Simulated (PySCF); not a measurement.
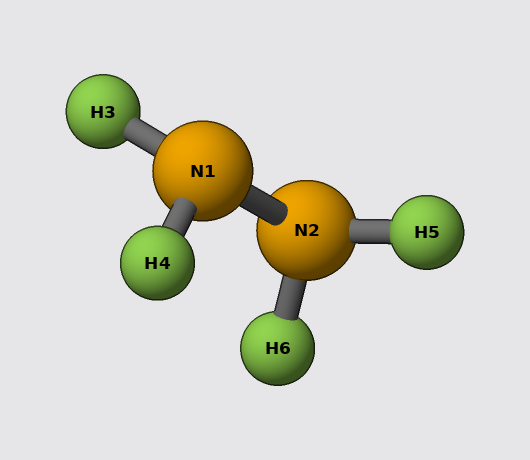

The questions are on Mulliken charges. Computed geometry: PBE0-D3(BJ)/def2-SVP optimisation. No frequency run is at hand to confirm it as a minimum. Properties computed with PBE0/pcSseg-1 in dimethylsulfoxide (IEF-PCM) (PySCF 2.14.0).

Give the Mulliken charges atom by atom.

```
atom  value (e)
  N1      −0.38
  N2      −0.38
  H3       0.19
  H4       0.19
  H5       0.19
  H6       0.19
```

Mulliken values depend strongly on the basis set and can even reverse the polarity of a bond.

Cost: the PBE0/pcSseg-1 NMR shielding run behind this (6 atoms in its input) took 1.7 s (wall time) on one thread of Intel Xeon Platinum 8488C, with a peak memory of 0.31 GiB. The host was shared with other jobs, which can slow a run.
